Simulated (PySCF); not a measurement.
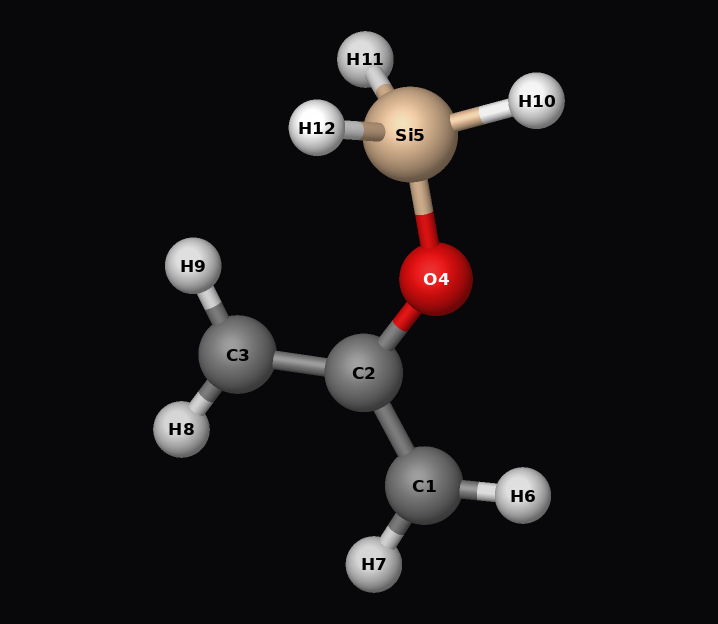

Charge 0, doublet. Computed geometry: GFN2-xTB optimisation. No frequency run is at hand to confirm it as a minimum. Level of theory: UKS B3LYP, pcH-1 on C H O Si, non-relativistic (PySCF 2.14.0).

Give the isotropic hyperfine couplings (Fermi-contact term alone) of C1, C2, C3, O4, Si5, H6, H7, H8, H9, H10, H11, H12.

```tsv
atom	isotope	a_iso (MHz)
C1	13C	56.9
C2	13C	−51.6
C3	13C	52.0
O4	17O	2.9
Si5	29Si	0.7
H6	1H	−44.1
H7	1H	−42.0
H8	1H	−38.4
H9	1H	−39.8
H10	1H	0.5
H11	1H	−0.1
H12	1H	−0.1
```

The geometry is semi-empirical. Around Si such bond lengths and angles can be off by a tenth of an ångström or more and by several degrees, and values that hang on the shape move with them.

The PySCF run behind this (12 atoms in its input) took 30 s on one thread of Arm Neoverse V1, with a peak memory of 0.79 GiB. The host was shared, so the time is rough.
